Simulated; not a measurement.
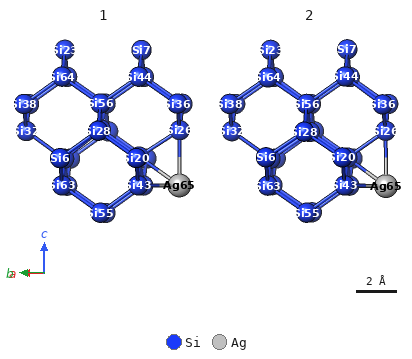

Two geometries of a defect cell of composition Si64Ag (cell charge −1), drawn at one scale. One is the start of a relaxation, the other its converged end. Style: ball-and-stick. Shown: the atoms within 5.0 Å of the atom that moves most (axes of the cell of the calculation (origin shifted)), from a free direction.

Theory: DFT, PBEsol, PAW, plane waves. Set-up: plane-wave cutoff 420 eV; k-point mesh 1 × 1 × 1; mesh shifted by (0.25, 0.25, 0.25); no spin polarisation; atoms relaxed in a fixed cell; force threshold 0.03 eV/Å; at most 80 steps.

### Which geometry has the lower energy?

Structure 1 is the relaxed one. The atoms of the start lie slightly off their symmetric places, so part of the fall in energy undoes that. The energy falls by 1.323 eV per cell of the calculation in 4 geometry steps. Largest force component: 2 eV/Å at the start, 0.017 eV/Å at the end. A Si atom moves most: 0.19 Å along [1 1 1]. By element the largest moves are Si 0.19 Å, Ag 0.05 Å. The cell stays as it was. Among the contacts that change: Si–Si 2.341 → 2.432 Å, Ag–Si 2.406 → 2.489 Å, Si–Si 2.421 → 2.345 Å, Si–Si 2.275 → 2.342 Å. Bond angles that change, for instance: Si–Si–Si 112.6° → 105.4°, Si–Si–Si 111.4° → 106.4°, Si–Si–Si 109.9° → 105.4°. Cost: 38 s on 7 threads of Arm Neoverse-V2, peak memory 1.9 GiB.

Limits of the set-up: the cell is charged, on a uniform background, and energies carry no finite-size correction.
